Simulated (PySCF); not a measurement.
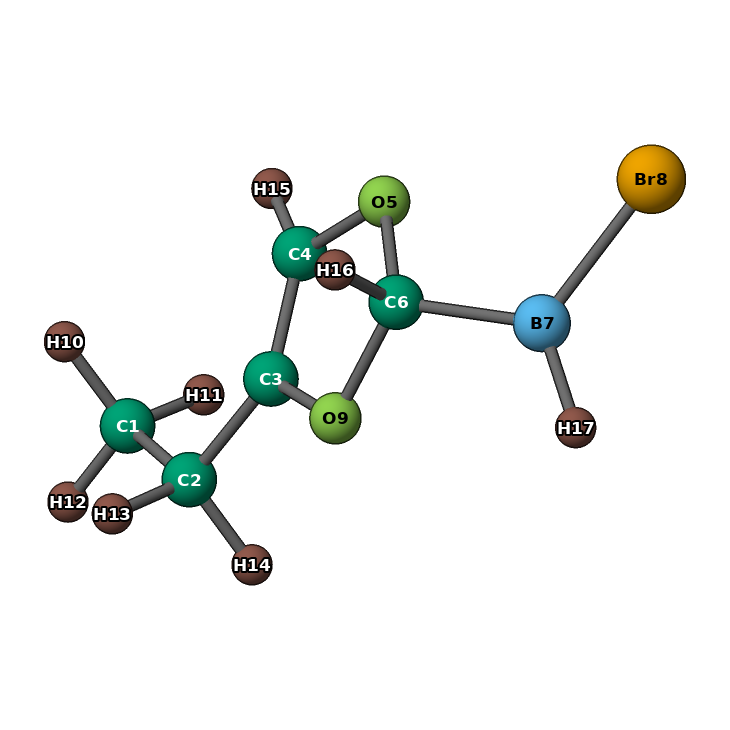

The questions are on IAO charges. The computed structure is the end point of a GFN2-xTB optimisation. No frequency run is at hand to confirm it as a minimum. Properties computed with PBE0/pcSseg-1, gas phase (PySCF 2.14.0).

### Which atom carries the highest charge (most positive or least negative)?

H15 (0.18 e).

### And the lowest?

C1 (−0.42 e).

Give the IAO charges atom by atom.

```
atom  value (e)
  C1      −0.42
  C2      −0.26
  C3       0.14
  C4      −0.05
  O5      −0.36
  C6       0.13
  B7       0.04
 Br8       0.07
  O9      −0.37
 H10       0.14
 H11       0.14
 H12       0.15
 H13       0.15
 H14       0.15
 H15       0.18
 H16       0.13
 H17       0.03
```

The geometry is semi-empirical. Around B, Br such bond lengths and angles can be off by a tenth of an ångström or more and by several degrees, and values that hang on the shape move with them.

Timing: the PBE0/pcSseg-1 NMR shielding run behind this (17 atoms in its input) took 3.2 min on one thread of Intel Xeon at 2.5 GHz, with a peak memory of 1 GiB. The host was shared with other jobs, which can slow a run.
